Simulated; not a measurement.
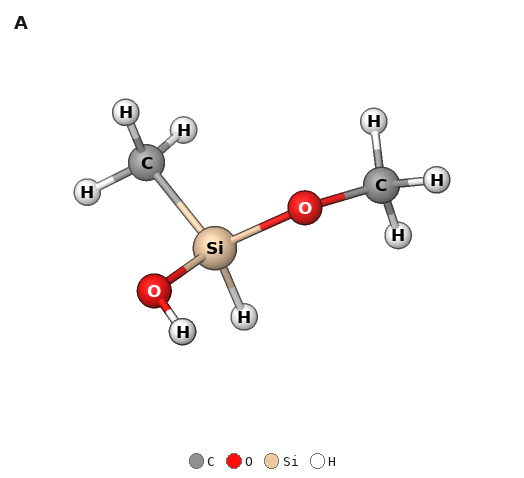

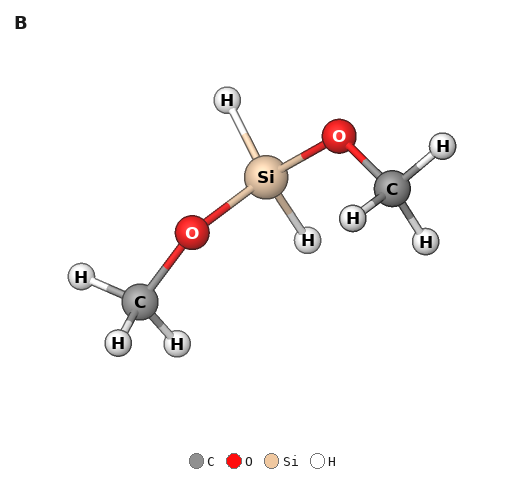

2 stationary structures of one formula. Geometries: PBE0-D4/def2-TZVP. Electronic energies: CCSD(T)/CBS (MP2 limit from def2-TZVPP and def2-QZVPP plus CCSD(T) − MP2), without zero-point energy. No frequency run is at hand to confirm each as a minimum. Each is one conformer, not always the lowest.

Are they conformers, stereoisomers or constitutional isomers?

They are constitutional isomers of C2H8O2Si: A `CO[Si@H](C)O`, B `CO[SiH2]OC`.

Which is lowest in energy, and by how much?

A is lowest; B lies 26.2 kcal/mol above it.

Give E(B) − E(A) in kcal/mol at these levels too: RHF-MP2 (frozen core)/def2-QZVPP; B3LYP-D4/def2-TZVPP; ωB97X-V/def2-TZVPP; PBE-D4/def2-TZVPP; r2SCAN-D4/def2-TZVPP; B2PLYP (frozen core)/def2-TZVPP; PBE0-D4/def2-TZVPP; CCSD(T)/CBS (MP2 limit from def2-TZVPP and def2-QZVPP plus CCSD(T) − MP2).

| level | E(B) − E(A) (kcal/mol) |
| --- | --- |
| RHF-MP2 (frozen core)/def2-QZVPP | +27.3 |
| B3LYP-D4/def2-TZVPP | +24.3 |
| ωB97X-V/def2-TZVPP | +24.6 |
| PBE-D4/def2-TZVPP | +25.6 |
| r2SCAN-D4/def2-TZVPP | +26.5 |
| B2PLYP (frozen core)/def2-TZVPP | +24.9 |
| PBE0-D4/def2-TZVPP | +26.0 |
| CCSD(T)/CBS (MP2 limit from def2-TZVPP and def2-QZVPP plus CCSD(T) − MP2) | +26.2 |

Cost: 14 of the runs behind this (inputs of 13 atoms) took 4.4 to 17 s of wall time each (median 12 s), on one NVIDIA H100 GPU, with 2 threads of AMD EPYC 7R13. Among them: PBE0-D4/def2-TZVPP single point (2 runs), 6.5 to 12 s each; MP2/def2-QZVPP single point (2 runs), 15 to 17 s each. The times give a sense of scale, and aren't a controlled comparison. The hosts and some GPUs were shared, so the times are rough. The program was a development build.
